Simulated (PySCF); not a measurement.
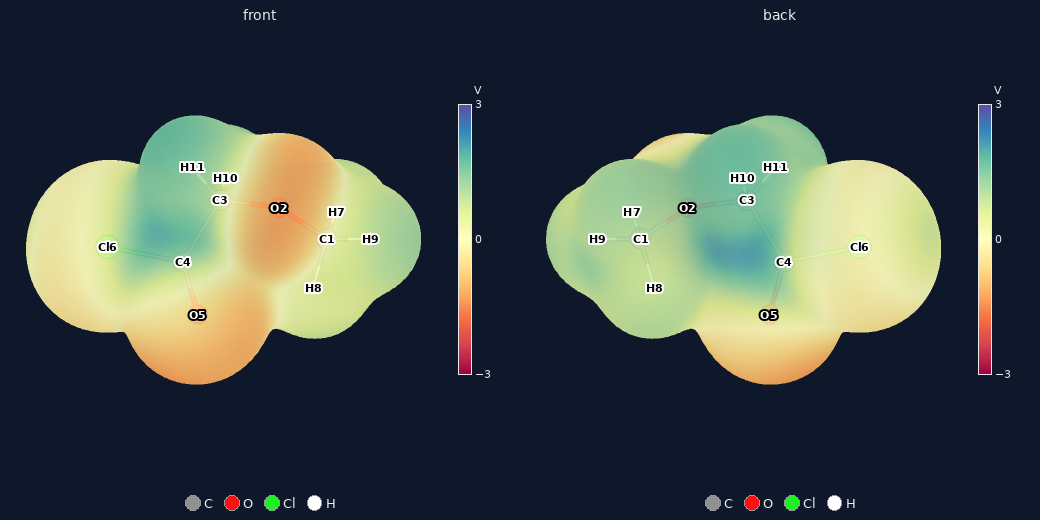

C3H5ClO2. The molecular electrostatic potential painted on the density surface at 0.004 e/bohr³, seen from the front and from behind; the colour scale runs from red (negative) to blue (positive).

Geometry: GFN2-xTB.

Level of theory: PySCF 2.14.0, B3LYP/def2-SVPD, SCF density, gas phase.

```xyz
11

C    -1.5395   -0.3027    0.4386
O    -0.7970    0.7519   -0.1396
C     0.5646    0.7368    0.1594
C     1.3271   -0.3587   -0.5441
O     0.9264   -1.2017   -1.2673
Cl    3.0538   -0.2672   -0.1417
H    -1.4540   -0.2871    1.5317
H    -1.2187   -1.2780    0.0647
H    -2.5743   -0.1300    0.1527
H     0.7488    0.6388    1.2421
H     0.9683    1.7006   -0.1677
```

Question: Where is the surface potential most negative and most positive?

Answer: The most negative region (about −1.3 V, or −30 kcal/mol for a unit charge) lies over O2 and O5, the most positive (about +2.1 V, or +48 kcal/mol for a unit charge) over C3 and C4. Cl6 shows a σ-hole: about +0.8 V, or +18 kcal/mol for a unit charge at the tip opposite its bond, against about −0.2 V on its flanks.

Question: What dipole moment does the calculation give?

Answer: Its dipole moment is 2.37 D.

Time and hardware: the TDDFT B3LYP/def2-SVPD run behind this (11 atoms in its input) took 76 s of wall time on one thread (processor not recorded).
